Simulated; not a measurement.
# Bands of PtSeS along high-symmetry lines

A single layer of PtSeS with a hexagonal cell, 2.6 Å from its lowest to its highest nuclei, with a = 3.624 Å in the plane. The bands below were calculated with the PBE functional (a plane-wave cutoff of 420 eV and 6 × 6 × 1 k-points). Dots are the computed points. Zero is the top of the valence band.

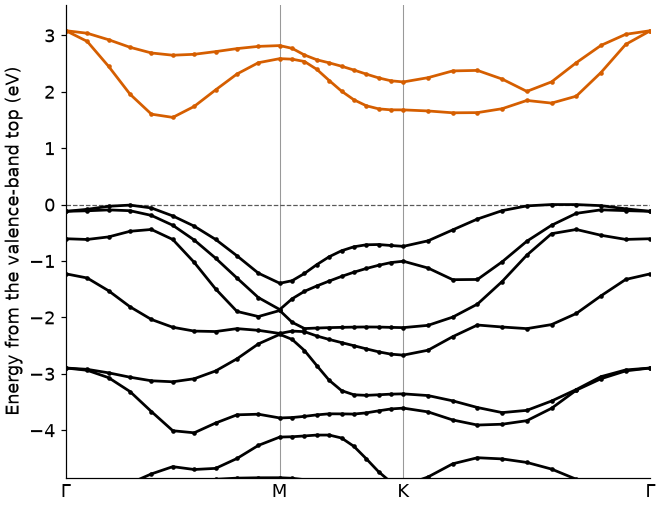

## Read from the plot

1. Where on the path does the valence band peak?
2. Where does the lowest empty state lie?
3. Is the gap on this path direct, and how large is it?

## Answers

1. Between Γ and K (about 40 % of the way from Γ). Another maximum, between Γ and M (about 30 % of the way from Γ), lies only 10 meV lower.
2. Between M and Γ (about 50 % of the way from M).
3. Indirect, 1.54 eV; the smallest vertical gap is 1.66 eV.

Gaps from PBE tend to fall short of measured ones, often by a third or more. Spin–orbit coupling is left out.

Cost of the run (SCF and bands, PBE, PtSeS, 3 atoms, k-mesh 6×6×1, cutoff 420 eV): 4.3 s of wall time on 4 threads of AMD EPYC 7R43 (Zen 3), shared host.
